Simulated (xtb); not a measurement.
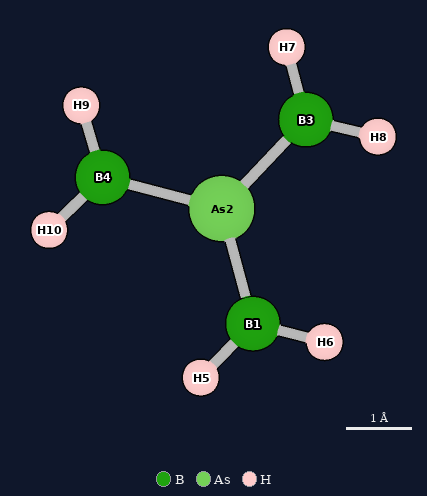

Figure 1. The input geometry (ball-and-stick view, seen on its broad side; atoms are numbered from 1 in the order of the input). Bond lengths as drawn: As–B 1.92 Å and B–H 1.17 Å.

Run report: B$_{3}$AsH$_{6}$ (charge −1), geometry relaxation (part 1 of 4)

The run: geometry relaxation of B$_{3}$AsH$_{6}$, charge −1, multiplicity 2. Method and program: GFN2-xTB (xtb 6.7.1).

The geometry is that of the parent species in another charge or spin state. The geometry comes from this level: GFN2-xTB.

Input file (struc.tmol):
```
$coord
     -3.044688937475      0.175763426851     -1.906828146054  b
      0.261160150423     -0.177464180364     -0.439512502065  as
      0.880007661716     -3.046030643023      1.704022738359  b
      2.224812361044      2.831395549788      0.104993183484  b
     -3.665879709162      2.071725647688     -2.872062455990  h
     -4.489006614526     -1.506319591200     -1.874721699196  h
      2.693502234474     -3.152176559443      2.972614783081  h
     -0.542445884074     -4.743798387909      1.767744303281  h
      4.049456317938      2.789008992813      1.362114590630  h
      1.633082419640      4.757895744799     -0.818364795530  h
$end
```

Machine: 1 thread of Intel Xeon (Granite Rapids), 176 GiB of memory available, shared host.

Run as:
```bash
xtb struc.tmol --gfn 2 --chrg -1 --uhf 1 --ohess vtight --parallel 1 | tee out.txt
```

What the program printed:
```
* xtb version 6.7.1
   ID    Z sym.   atoms
    1    5 b      1, 3, 4
    2   33 as     2
    3    1 h      5-10

           -------------------------------------------------
          |                Calculation Setup                |
           -------------------------------------------------

          program call               : xtb struc.tmol --gfn 2 --chrg -1 --uhf 1 --ohess vtight --parallel 1
          coordinate file            : struc.tmol
          omp threads                :                     1

           -------------------------------------------------
          |                 G F N 2 - x T B                 |
           -------------------------------------------------

      * Hamiltonian:
        H0-scaling (s, p, d)           1.850000    2.230000    2.230000
        zeta-weighting                 0.500000
      * Dispersion:
        s8                             2.700000
        a1                             0.520000
        a2                             5.000000
        s9                             5.000000
      * Repulsion:
        kExp                           1.500000    1.000000
        rExp                           1.000000
      * Coulomb:
        alpha                          2.000000
        third order                    shell-resolved
        anisotropic                    true
        a3                             3.000000
        a5                             4.000000
        cn-shift                       1.200000
        cn-exp                         4.000000
        max-rad                        5.000000

          ...................................................
          :                      SETUP                      :
          :.................................................:
          :  # basis functions                  28          :
          :  # atomic orbitals                  27          :
          :  # shells                           15          :
          :  # electrons                        21          :
          :  max. iterations                   250          :
          :  Hamiltonian                  GFN2-xTB          :
          :  restarted?                      false          :
          :  GBSA solvation                  false          :
          :  PC potential                    false          :
          :  electronic temp.          300.0000000     K    :
          :  accuracy                    1.0000000          :
          :  -> integral cutoff          0.2500000E+02      :
          :  -> integral neglect         0.1000000E-07      :
          :  -> SCF convergence          0.1000000E-05 Eh   :
          :  -> wf. convergence          0.1000000E-03 e    :
          :  Broyden damping             0.4000000          :
          :  net charge                         -1          :
          :  unpaired electrons                  1          :
          ...................................................

 iter      E             dE          RMSdq      gap      omega  full diag
   1     -8.6067998 -0.860680E+01  0.137E+01    0.00       0.0  T
   2     -9.0968342 -0.490034E+00  0.971E+00    0.05       1.0  T
   3     -9.1773053 -0.804711E-01  0.606E+00    0.59       1.0  T
   4     -8.8063281  0.370977E+00  0.721E+00    1.81       1.0  T
   5     -9.2451401 -0.438812E+00  0.438E+00    0.43       1.0  T
   6     -9.2099574  0.351827E-01  0.377E+00    0.64       1.0  T
   7     -9.2759346 -0.659772E-01  0.338E+00    0.23       1.0  T
   8     -9.3120891 -0.361545E-01  0.185E+00    0.09       1.0  T
   9     -9.2893815  0.227076E-01  0.323E+00    0.18       1.0  T
  10     -9.2895083 -0.126739E-03  0.322E+00    0.18       1.0  T
  11     -9.2984775 -0.896917E-02  0.283E+00    0.14       1.0  T
  12     -9.2925148  0.596269E-02  0.307E+00    0.16       1.0  T
  13     -9.3107475 -0.182328E-01  0.244E+00    0.09       1.0  T
  14     -9.3316496 -0.209021E-01  0.859E-01    0.03       1.0  T
  15     -9.3345398 -0.289021E-02  0.169E-01    0.01       1.0  T
  16     -9.3345548 -0.149354E-04  0.201E-01    0.01       1.0  T
  17     -9.3346734 -0.118590E-03  0.231E-02    0.00       1.4  T
  18     -9.3346625  0.108592E-04  0.536E-02    0.00       1.0  T
  19     -9.3346733 -0.107858E-04  0.239E-02    0.00       1.3  T
  20     -9.3346758 -0.253435E-05  0.486E-03    0.00       6.5  T
  21     -9.3346759 -0.438644E-07  0.361E-03    0.00       8.8  T
  22     -9.3346759 -0.360495E-07  0.207E-03    0.00      15.3  T
  23     -9.3346759 -0.867061E-08  0.140E-03    0.00      22.6  T
  24     -9.3346759 -0.602762E-08  0.342E-04    0.00      92.4  T
  25     -9.3346759 -0.492770E-09  0.911E-05    0.00     346.9  T

   *** convergence criteria satisfied after 25 iterations ***

         #    Occupation            Energy/Eh            Energy/eV
      -------------------------------------------------------------
         1        2.0000           -0.3511486              -9.5552
       ...           ...                  ...                  ...
         5        2.0000           -0.2357983              -6.4164
         6        2.0000           -0.2357919              -6.4162
         7        2.0000           -0.2277472              -6.1973
         8        2.0000           -0.1683420              -4.5808
         9        2.0000           -0.1682413              -4.5781
        10        2.0000           -0.1417386              -3.8569
        11        0.5006           -0.0448445              -1.2203 (HOMO)
        12        0.4994           -0.0448397              -1.2202 (LUMO)
        13                          0.0448775               1.2212
        14                          0.2043602               5.5609
        15                          0.2838601               7.7242
        16                          0.2850018               7.7553
       ...                                ...                  ...
        27                          1.3917466              37.8714
      -------------------------------------------------------------
                  HL-Gap            0.0000048 Eh            0.0001 eV
             Fermi-level           -0.0690668 Eh           -1.8794 eV

 SCC (total)                   0 d,  0 h,  0 min,  0.005 sec
 SCC setup                      ...        0 min,  0.000 sec (  1.233%)
 Dispersion                     ...        0 min,  0.000 sec (  0.639%)
 classical contributions        ...        0 min,  0.000 sec (  0.258%)
 integral evaluation            ...        0 min,  0.001 sec ( 11.135%)
 iterations                     ...        0 min,  0.003 sec ( 64.707%)
 molecular gradient             ...        0 min,  0.001 sec ( 20.720%)
 printout                       ...        0 min,  0.000 sec (  1.175%)

         :::::::::::::::::::::::::::::::::::::::::::::::::::::
         ::                     SUMMARY                     ::
         :::::::::::::::::::::::::::::::::::::::::::::::::::::
         :: total energy              -9.239664407094 Eh    ::
         :: gradient norm              0.028991181344 Eh/a0 ::
         :: HOMO-LUMO gap              0.000130990633 eV    ::
         ::.................................................::
         :: SCC energy                -9.334670561920 Eh    ::
         :: -> isotropic ES            0.178255734301 Eh    ::
         :: -> anisotropic ES          0.015373093197 Eh    ::
         :: -> anisotropic XC          0.002845845497 Eh    ::
         :: -> dispersion             -0.007507548372 Eh    ::
         :: repulsion energy           0.095006154826 Eh    ::
         :: add. restraining           0.000000000000 Eh    ::
         :: total charge              -1.000000000000 e     ::
         :::::::::::::::::::::::::::::::::::::::::::::::::::::

      -----------------------------------------------------------
     |                   =====================                   |
     |                        A N C O P T                        |
     |                   =====================                   |
     |               Approximate Normal Coordinate               |
     |                Rational Function Optimizer                |
      -----------------------------------------------------------
      -----------------------------------------------------------
     |                   =====================                   |
     |                        A N C O P T                        |
     |                   =====================                   |
     |               Approximate Normal Coordinate               |
     |                Rational Function Optimizer                |
      -----------------------------------------------------------

          ...................................................
          :                      SETUP                      :
          :.................................................:
          :   optimization level         verytight          :
          :   max. optcycles                   200          :
          :   ANC micro-cycles                  20          :
          :   degrees of freedom                24          :
          :.................................................:
          :   RF solver                   davidson          :
          :   write xtbopt.log                true          :
          :   linear?                        false          :
          :   energy convergence         0.1000000E-06 Eh   :
          :   grad. convergence          0.2000000E-03 Eh/α :
          :   maxmium RF displ.          1.0000000          :
          :   Hlow (freq-cutoff)         0.1000000E-01      :
          :   Hmax (freq-cutoff)         5.0000000          :
          :   S6 in model hess.         20.0000000          :
          ...................................................

generating ANC from exact Hessian ...
Using Lindh-Hessian (1995)
 Shifting diagonal of input Hessian by    9.2178677583876229E-003
 Lowest  eigenvalues of input Hessian
    0.000000    0.000000    0.000000    0.000000    0.000000    0.000000
    0.010000    0.010057    0.010060    0.010952    0.012395    0.012409
    0.015759    0.015805    0.023099    0.034120    0.037589    0.037626
 Highest eigenvalues
    0.683638    0.828974    0.829937    0.840919    0.861654    0.862200

........................................................................
.............................. CYCLE    1 ..............................
........................................................................

 iter      E             dE          RMSdq      gap      omega  full diag
   1     -9.3346759 -0.933468E+01  0.255E-05    0.00       0.0  T
   2     -9.3346759  0.515668E-09  0.318E-04    0.00      99.6  T
   3     -9.3346759 -0.509816E-09  0.416E-05    0.00     759.6  T
     SCC iter.                  ...        0 min,  0.001 sec
     gradient                   ...        0 min,  0.001 sec
 * total energy  :    -9.2396644 Eh     change       -0.1721823E-10 Eh
   gradient norm :     0.0289912 Eh/α   predicted     0.0000000E+00 (-100.00%)
   displ. norm   :     0.2662757 α      lambda       -0.2423616E-02
   maximum displ.:     0.2522922 α      in ANC's #4, #13, #19, ...

........................................................................
.............................. CYCLE    2 ..............................
........................................................................

 iter      E             dE          RMSdq      gap      omega  full diag
   1     -9.3278635 -0.932786E+01  0.712E-01    0.00       0.0  T
   2     -9.3272987  0.564867E-03  0.589E-01    0.01       1.0  T
   3     -9.2873086  0.399901E-01  0.276E+00    0.16       1.0  T
   4     -9.3270120 -0.397034E-01  0.399E-01    0.01       1.0  T
   5     -9.3252642  0.174776E-02  0.689E-01    0.03       1.0  T
   6     -9.3277778 -0.251358E-02  0.181E-01    0.01       1.0  T
   7     -9.3272688  0.509039E-03  0.377E-01    0.01       1.0  T
   8     -9.3278012 -0.532395E-03  0.123E-01    0.00       1.0  T
   9     -9.3278001  0.108635E-05  0.154E-01    0.00       1.0  T
  10     -9.3278856 -0.855105E-04  0.326E-02    0.00       1.0  T
  11     -9.3278897 -0.414405E-05  0.499E-03    0.00       6.3  T
  12     -9.3278898 -0.709553E-07  0.203E-03    0.00      15.6  T
  13     -9.3278898 -0.142568E-07  0.472E-04    0.00      67.1  T
  14     -9.3278898 -0.685304E-09  0.243E-04    0.00     130.0  T
     SCC iter.                  ...        0 min,  0.002 sec
     gradient                   ...        0 min,  0.001 sec
 * total energy  :    -9.2411276 Eh     change       -0.1463202E-02 Eh
   gradient norm :     0.0088048 Eh/α   predicted    -0.1297730E-02 ( -11.31%)
   displ. norm   :     0.1982604 α      lambda       -0.8669189E-03
   maximum displ.:     0.1753742 α      in ANC's #9, #4, #19, ...

........................................................................
.............................. CYCLE    3 ..............................
........................................................................

 iter      E             dE          RMSdq      gap      omega  full diag
   1     -9.3242205 -0.932422E+01  0.410E-01    0.00       0.0  T
   2     -9.3237471  0.473420E-03  0.386E-01    0.01       1.0  T
   3     -9.3036449  0.201022E-01  0.209E+00    0.09       1.0  T
   4     -9.3241067 -0.204617E-01  0.145E-01    0.01       1.0  T
   5     -9.3234587  0.647970E-03  0.378E-01    0.01       1.0  T
   6     -9.3242123 -0.753577E-03  0.683E-02    0.00       1.0  T
   7     -9.3241626  0.496360E-04  0.121E-01    0.00       1.0  T
   8     -9.3242264 -0.637913E-04  0.293E-02    0.00       1.1  T
   9     -9.3242239  0.248659E-05  0.364E-02    0.00       1.0  T
  10     -9.3242294 -0.544474E-05  0.547E-03    0.00       5.8  T
  11     -9.3242295 -0.109937E-06  0.346E-04    0.00      91.4  T
  12     -9.3242295  0.211067E-10  0.358E-04    0.00      88.4  T
     SCC iter.                  ...        0 min,  0.001 sec
     gradient                   ...        0 min,  0.001 sec
 * total energy  :    -9.2414907 Eh     change       -0.3630931E-03 Eh
   gradient norm :     0.0036015 Eh/α   predicted    -0.4504988E-03 (  24.07%)
   displ. norm   :     0.0776213 α      lambda       -0.1611773E-03
   maximum displ.:     0.0687871 α      in ANC's #4, #13, #16, ...

........................................................................
.............................. CYCLE    4 ..............................
........................................................................

 iter      E             dE          RMSdq      gap      omega  full diag
   1     -9.3250348 -0.932503E+01  0.193E-01    0.00       0.0  T
   2     -9.3247758  0.259023E-03  0.253E-01    0.01       1.0  T
   3     -9.3209701  0.380568E-02  0.953E-01    0.03       1.0  T
   4     -9.3250175 -0.404733E-02  0.594E-02    0.00       1.0  T
   5     -9.3248811  0.136324E-03  0.171E-01    0.01       1.0  T
   6     -9.3250373 -0.156208E-03  0.209E-02    0.00       1.5  T
   7     -9.3250390 -0.161469E-05  0.936E-03    0.00       3.4  T
   8     -9.3250393 -0.370237E-06  0.681E-04    0.00      46.4  T
   9     -9.3250393  0.769644E-08  0.139E-03    0.00      22.7  T
  10     -9.3250393 -0.455849E-08  0.925E-04    0.00      34.2  T
     SCC iter.                  ...        0 min,  0.001 sec
     gradient                   ...        0 min,  0.001 sec
 * total energy  :    -9.2416065 Eh     change       -0.1158134E-03 Eh
   gradient norm :     0.0026824 Eh/α   predicted    -0.8107411E-04 ( -30.00%)
   displ. norm   :     0.1186527 α      lambda       -0.1661415E-03
   maximum displ.:     0.0867860 α      in ANC's #4, #13, #9, ...

........................................................................
.............................. CYCLE    5 ..............................
........................................................................
```

Run time: the xtb run behind this (10 atoms in its input) took 0.22 s (wall time) on one thread of Intel Xeon 6975P-C (Granite Rapids). The machine was shared with other jobs.
